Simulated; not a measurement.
# CaTiO3 (model cell, started as cubic perovskite with Ti in the octahedra): following an unstable mode, part 3 of 3

Which phase does CaTiO3 (model cell, started as cubic perovskite with Ti in the octahedra) fall into along its unstable mode, and how much energy does it gain?

DFT LDA, scalar-relativistic, plane waves, PAW; PAW set soft_1.

So far. Step 5 (Energy along the mode, all amplitudes (two of the runs …): The lowest of the steps tried is at 0.32 Å, 55.1 meV/atom below the parent; the bottom of the well need not coincide with a step. Step 7 (The new phase in its own primitive cell): The largest force component left is 0.011 meV/Å and the pressure is -0.004 GPa, within the tolerances set. The cell now holds 10.76 Å³/atom. The relaxed cell has a = 5.360, c = 12.971 Å (conventional setting).

### Step 8. Modes of the new phase, k-mesh 6×6×6

A relaxed structure may still be a saddle point, so its zone-centre modes are computed. The response to a homogeneous field gives the Born charges and the dielectric tensor.

The input, input.yaml:

```yaml
crystal:
  lattice:
    - [2.6798335888, 1.5472026439, 4.3236866418]
    - [-2.6798335888, 1.5472026439, 4.3236866418]
    - [0.0, -3.0944052877, 4.3236866418]
  atoms:
    - { symbol: Ca, position: [0.75, 0.75, 0.75] }
    - { symbol: Ca, position: [0.25, 0.25, 0.25] }
    - { symbol: Ti, position: [0.5, 0.5, 0.5] }
    - { symbol: Ti, position: [0.0, 0.0, 0.0] }
    - { symbol: O, position: [0.1773379178, 0.75, 0.3226620822] }
    - { symbol: O, position: [0.8226620822, 0.25, 0.6773379178] }
    - { symbol: O, position: [0.3226620822, 0.1773379178, 0.75] }
    - { symbol: O, position: [0.6773379178, 0.8226620822, 0.25] }
    - { symbol: O, position: [0.25, 0.6773379178, 0.8226620822] }
    - { symbol: O, position: [0.75, 0.3226620822, 0.1773379178] }
kpoints:
  mp_grid: { grid: [6, 6, 6] }
hamiltonian:
  xc: lda
  pseudopotentials: { kind: paw, paw: { folder: soft_1 }, xc_functional: pbe }
scf:
  occupations: { method: fixed }
output:
  eigenvalues: true
phonons:
  method: dfpt
  dielectric: true
  rigid_motions: translations
```

Started as:

```
$ dft run input.yaml --threads 4 --pin off --max-ram 16384MiB --backend cpu --events-out ev --progress --plain --runs-dir out
```

Numbers of over 12 decimals in the logs are rounded to 6 here.

Output:

```text
[...]
Crystal: 10 atoms, lattice volume = 107.562 Å³
Basis set: ecut = 420 eV, 2085 PW (Γ), exchange–correlation on 72×72×72 points (8 copies of the dense FFT grid, shifted against one another)
Bands: 50, of which v1, the nominal top of the filled ones, is band 40 counted from 1 (39 counted from 0)
Symmetry: 12 space group operations
k-points: 112 of 216 (irreducible under 1 space group operation, time reversal used)
[...]
SCF iter   1: F=—  HF=-11796.555053 eV  |F-HF|=—  |Δ(HF+E_count)|=         —  Δρ=6.18e-2  dr2=4.28e0  ethr=3.10e-3  ⟨swp⟩=5.2  Hψ=18563  notcnv=0  defer=712
[...]
SCF iter  10: F=-11795.280930 eV  HF=-11795.280930 eV  |F-HF|=2.00e-11  |Δ(HF+E_count)|=  2.91e-10  Δρ=2.24e-7  dr2=3.89e-11  ethr=1.00e-12  ⟨swp⟩=17.6  Hψ=38076  notcnv=0
SCF 1 converged in 10 iterations: F = -11795.280930 eV  dr2 = 3.89e-11
[...]
NSCF: frozen V_eff on 6 k-points
DFPT response loops at Γ: preconditioner auto → Resta (q_TF=auto, 2.597 Å⁻¹)  ε∞=5.1 (no band partly filled); β = 1.00, the filter's whole step (`scf.mixing.beta` (0.50) is not read by the response loops at its default; to damp them type it under 1.00, their step now; it binds the ground state too); Broyden in place of MSR1
── the response to a field inside a basis, on 6×6×6 k-points: an SCF that follows is theirs, and a resumed run solves both again ──
Bands: 41, of which v1, the nominal top of the filled ones, is band 40 counted from 1 (39 counted from 0)
k-points: 28 of 216
[...]
Eigensolver: Dense (28 Hₖ)
SCF iter   1: F=—  HF=-11795.166316 eV  |F-HF|=—  |Δ(HF+E_count)|=         —  Δρ=4.43e-4  dr2=5.80e-5  ethr=1.00e-1
[...]
SCF iter   5: F=-11795.166333 eV  HF=-11795.166333 eV  |F-HF|=3.08e-9  |Δ(HF+E_count)|=   1.08e-8  Δρ=5.10e-6  dr2=1.99e-8  ethr=2.46e-10
SCF 1 converged in 5 iterations: F = -11795.166333 eV  dr2 = 1.99e-8
[...]
DFPT response loops at Γ: preconditioner auto → none (the input reference at scf.mixing.eps_inf says where Resta's filter doesn't serve); β = 0.50; Broyden in place of MSR1
SCF converged after 10 iterations
Free energy (F): -11795.280930 eV
[...]
Internal energy: -11795.280930 eV  (E = F + TS)
E sigma→0 (E₀):  -11795.280930 eV
Fermi energy:    9.347948 eV
[...]
--- Band table (eV; the first three rows and the last of 112) ---
  k-point 0: bands = [... 36 lower, 8.9188, 9.0534, 9.0534, 9.3479, 11.6937, 11.6937, 11.7047, 13.6940, ... 6 higher]
  k-point 1: bands = [... 36 lower, 8.8590, 9.0213, 9.0527, 9.1803, 11.9240, 11.9583, 11.9938, 13.7556, ... 6 higher]
  k-point 2: bands = [... 36 lower, 8.6795, 8.8843, 9.0084, 9.0580, 12.4520, 12.5259, 12.5425, 13.5659, ... 6 higher]
  k-point 111: bands = [... 36 lower, 8.4732, 8.4732, 8.5432, 8.5432, 13.0286, 13.0286, 13.2153, 13.2153, ... 6 higher]
--- Phonons (Γ-DFPT): 6 representative perturbations + reference, on 112 of 216 k-points (Σ response iterations 24) ---
  k mesh reduced under 1 symmetry operation, with k and −k counted as one. Each operation leaves every solved perturbation unchanged. A smaller set is not considered because the run solves the response to a homogeneous field
  ASR residual: 1.270e-4 → 0.000e0 eV/Å²; symmetrization residual: 7.009e-6 eV/Å²
  ASR residual per site (eV/Å²): 1.27e-4 1.27e-4 1.24e-4 1.24e-4 5.91e-5 5.91e-5 6.38e-5 6.38e-5 5.91e-5 5.91e-5
  Γ frequencies (cm⁻¹): -119.07 -62.80 -62.80 0.00 0.00 0.00 111.32 111.32 117.28 172.70 172.70 193.13 255.81 255.81 295.75 295.75 310.64 361.72 414.72 433.72 445.42 445.42 470.83 470.83 515.03 541.10 541.10 568.39 568.39 845.81
  ε∞ (high-frequency dielectric tensor):
        6.316816    -0.000000     0.000000
       -0.000000     6.316816    -0.000000
       -0.000000    -0.000000     6.229472
  softest optical mode at Γ: -119.07 cm⁻¹; the repairs (sum rule, projections) moved no ω² at Γ by more than (2.19 cm⁻¹)²
  Born effective charges Z* (e; rows j = field, columns β = displacement):
    site 0:
         2.52200   -0.00000    0.00000
         0.00000    2.52200   -0.00000
        -0.00000   -0.00000    2.36539
    site 1:
         2.52200   -0.00000   -0.00000
         0.00000    2.52200   -0.00000
        -0.00000   -0.00000    2.36539
    site 2:
         7.12096    0.82878   -0.00000
        -0.82878    7.12096   -0.00000
         0.00000   -0.00000    6.90235
    site 3:
         7.12096   -0.82878    0.00000
         0.82878    7.12096   -0.00000
        -0.00000   -0.00000    6.90235
    site 4:
        -3.75398    0.93472   -1.41735
         0.93472   -2.67466    0.81831
        -1.54740    0.89339   -3.08925
    site 5:
        -3.75398    0.93472   -1.41735
         0.93472   -2.67466    0.81831
        -1.54740    0.89339   -3.08925
    site 6:
        -2.13500   -0.00000    0.00000
         0.00000   -4.29364   -1.63661
        -0.00000   -1.78678   -3.08925
    site 7:
        -2.13500   -0.00000   -0.00000
         0.00000   -4.29364   -1.63661
        -0.00000   -1.78678   -3.08925
    site 8:
        -3.75398   -0.93472    1.41735
        -0.93472   -2.67466    0.81831
         1.54740    0.89339   -3.08925
    site 9:
        -3.75398   -0.93472    1.41735
        -0.93472   -2.67466    0.81831
         1.54740    0.89339   -3.08925
  Z* charge neutrality: 4.940e-3 e pre-enforcement
  solved inside a basis spanned on kpoints, on 6×6×6 k-points, its susceptibility summed on 10×10×10: ε∞ is read to err by 2.2e-2, Z* by 4.5e-2 e (field_mesh: kpoints solves on kpoints); Z* is corrected for what the basis lacks
  optical modes at Γ without the LO–TO term, one row a degenerate level:
      ω (cm⁻¹)  modes    IR ((D/Å)²/amu)
       -119.07      1            89.7811
        -62.80      2             0.0000
        111.32      2           189.9005
        117.28      1             0.0000
        172.70      2            28.8646
        193.13      1            34.1543
        255.81      2             0.0000
[...]
optical modes at Γ + LO–TO along q̂ = [1.0000, 0.0000, 0.0000]:
      ω (cm⁻¹)  modes    IR ((D/Å)²/amu)
[...]
optical modes at Γ + LO–TO along q̂ = [0.0000, 1.0000, 0.0000]:
      ω (cm⁻¹)  modes    IR ((D/Å)²/amu)
[...]
optical modes at Γ + LO–TO along q̂ = [0.0000, 0.0000, 1.0000]:
      ω (cm⁻¹)  modes    IR ((D/Å)²/amu)
[...]
295.75      2            45.4637
        310.64      1             0.0000
        361.72      1             0.0000
        414.72      1             0.0000
        415.73      1            11.0295
        433.72      1             0.0000
        445.42      2            14.5360
        470.83      2             0.0000
        541.10      2             0.0000
        568.39      2            57.0822
        782.34      1           151.0391
        845.81      1             0.0000
```

It took 65 s on 4 threads of AMD EPYC 9R45, shared host; peak memory 2.7 GiB; 4 min of CPU time.

This step gave:

```yaml
sum_rule_residual_before_enforcement: 1.27e-4 eV/Å²
miss_of_the_charge_sum_rule: 0.004940 e
estimated_error_of_the_dielectric_tensor: 0.02161
estimated_error_of_the_born_charges: 0.04468 e
point_group: -3m
highest_optical_mode_at_the_zone_centre_no_lo_to_term: 845.8 cm⁻¹
lowest_optical_zone_centre_mode: -119.1 cm⁻¹
mean_high_frequency_dielectric_constant: 6.288
largest_born_charge_third_of_the_trace: 7.048 e
top_of_the_zone_centre_spectrum_with_the_field: 845.8 cm⁻¹
```

Without the LO-TO term. Patterns of degenerate modes are one choice out of their space. The modes at Γ (shares of kinetic energy by element, %) (negative means imaginary):

```csv
mode,frequency (cm⁻¹),symmetry,Ca %,Ti %,O %
1,-119.1,A2u,34,6,60
2,-62.8,Eg,12,0,88
3,-62.8,Eg,12,0,88
4,0.0,acoustic,29,35,35
5,0.0,acoustic,29,35,35
6,0.0,acoustic,29,35,35
7,111.3,Eu,3,29,69
8,111.3,Eu,3,29,69
9,117.3,A2g,96,0,4
10,172.7,Eu,26,37,37
11,172.7,Eu,26,37,37
12,193.1,A2u,36,59,5
13,255.8,Eg,88,0,12
14,255.8,Eg,88,0,12
15,295.8,Eu,42,3,55
16,295.8,Eu,42,3,55
17,310.6,A1g,0,0,100
18,361.7,A1u,0,7,93
19,414.7,A2g,4,0,96
20,433.7,A1u,0,93,7
21,445.4,Eu,0,95,5
22,445.4,Eu,0,95,5
23,470.8,Eg,0,0,100
24,470.8,Eg,0,0,100
25,515.0,A2u,1,0,99
26,541.1,Eg,0,0,100
27,541.1,Eg,0,0,100
28,568.4,Eu,0,0,100
29,568.4,Eu,0,0,100
30,845.8,A2g,0,0,100
```

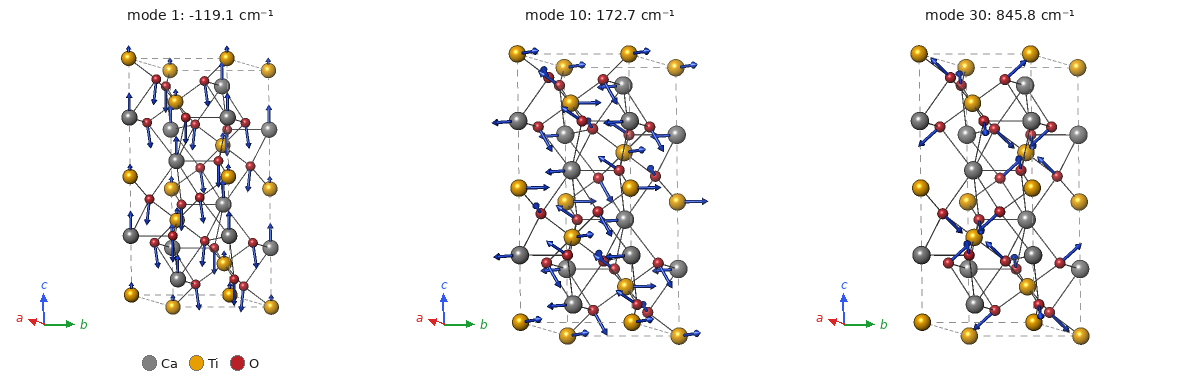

Displacement patterns of modes 1, 10 and 30 at Γ; arrows are exaggerated. Bonds to atoms that aren't drawn are left out. Some periodic images of atoms are drawn too.

Optical modes at the zone centre, without and with the macroscopic field of the longitudinal modes; each column is sorted by frequency, so a row need not hold one and the same mode. Modes with and without the field, by row:

```csv
rank among optical modes,no field (cm⁻¹),"q along (1, 0, 0) (cm⁻¹)","q along (0, 0, 1) (cm⁻¹)"
1,-119.1,-119.1,-62.8
2,-62.8,-62.8,-62.8
3,-62.8,-62.8,111.3
4,111.3,111.3,111.3
5,111.3,117.3,117.3
6,117.3,165,144.7
7,172.7,172.7,172.7
8,172.7,193.1,172.7
9,193.1,255.8,255.8
10,255.8,255.8,255.8
11,255.8,268,295.8
12,295.8,295.8,295.8
13,295.8,310.6,310.6
14,310.6,361.7,361.7
15,361.7,414.7,414.7
16,414.7,424.1,415.7
17,433.7,433.7,433.7
18,445.4,445.4,445.4
19,445.4,470.8,445.4
20,470.8,470.8,470.8
21,470.8,503.3,470.8
22,515,515,541.1
23,541.1,541.1,541.1
24,541.1,541.1,568.4
25,568.4,568.4,568.4
26,568.4,803.8,782.3
27,845.8,845.8,845.8
```

Born charge (rows field, columns displacement) (e), principal values of the symmetric part by kind of site:

```csv
atom,atoms with these values,low,middle,high,mean
Ca1,2,2.37,2.52,2.52,2.47
Ti3,2,6.90,7.12,7.12,7.05
O5,6,-5.51,-2.14,-1.88,-3.17
```

In full for Ti3:

```
 7.12  0.83  0.00
-0.83  7.12  0.00
 0.00  0.00  6.90
```

High-frequency dielectric tensor:

```
6.32 0.00 0.00
0.00 6.32 0.00
0.00 0.00 6.23
```

Transverse modes; imaginary modes are left out. Lines of the infrared spectrum (strongest = 100):

```csv
position (cm⁻¹),label,relative intensity
111,Eu,100
117,A2g,0.0
173,Eu,15
193,A2u,18
256,Eg,0.0
296,Eu,24
311,A1g,0.0
362,A1u,0.0
415,A2g,0.0
434,A1u,0.0
445,Eu,7.7
471,Eg,0.0
515,A2u,20
541,Eg,0.0
568,Eu,30
846,A2g,0.0
```

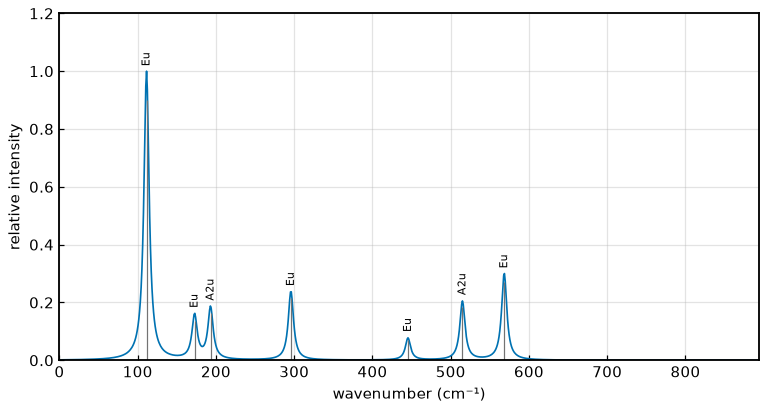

The infrared spectrum, broadened with Lorentzians of width 8 cm⁻¹; bars mark the lines.

Before it was imposed, the acoustic sum rule was missed by 1.3e-4 eV/Å² and the charge sum rule by 0.0049 e. Small misses are needed for a sound result but don't prove that mesh and cutoff are converged. The lowest optical mode is imaginary, 119.1i cm⁻¹, so the energy falls along it.

### Step 9. Summary of results

| Quantity | Value |
| --- | --- |
| unstable mode of the parent | q = (-0.5, -0.5, -0.5), 221i cm⁻¹ |
| depth at the lowest point sampled | 55.1 meV/atom |
| largest atomic shift at that point | 0.32 Å |
| space group reached (within 0.01 Å) | R-3c |
| energy gained over the parent (first relaxation, on the mesh of the frozen mode) | 64.2 meV/atom |
| volume per atom, phase reached | 10.8 Å³ |
| gap on the k-mesh, phase reached | 2.35 eV |
| lowest optical zone-centre mode, phase reached | -119 cm⁻¹ |
| highest optical mode at the zone centre (no LO-TO term), phase reached | 846 cm⁻¹ |

**Reading.** Along this mode the structure falls into R-3c, 64.2 meV/atom below the parent. At the parent's cell the well is 55.14 meV/atom deep on the steps tried, with its lowest point at a shift of 0.32 Å. Relaxing atoms and cell changes the gain by +9.09 meV/atom against the lowest step (energies at zero smearing). The new phase still has an imaginary mode at the zone centre of its cell, so it is a saddle point on the way to a lower structure. Of the 4 patterns followed to their end from this parent, this one ends 4.03 meV/atom above the lowest, Imma. Each path keeps the symmetry of its pattern, so a lower phase may lie along a pattern not tried. The PAW files were made for PBE and serve the other functionals too. The starting cell was built on a prototype and not taken from a measurement, so the phase need not exist.

[Logs are printed without paths, hosts, clocks, repeated set-up lines and the standing remarks that a program may print on its own settings, such as how far it seeks lower states.]

[Hosts, paths, dates, database ids (printed as entryN), source tags and the programs' standing remarks are cut or masked in the printed files.]
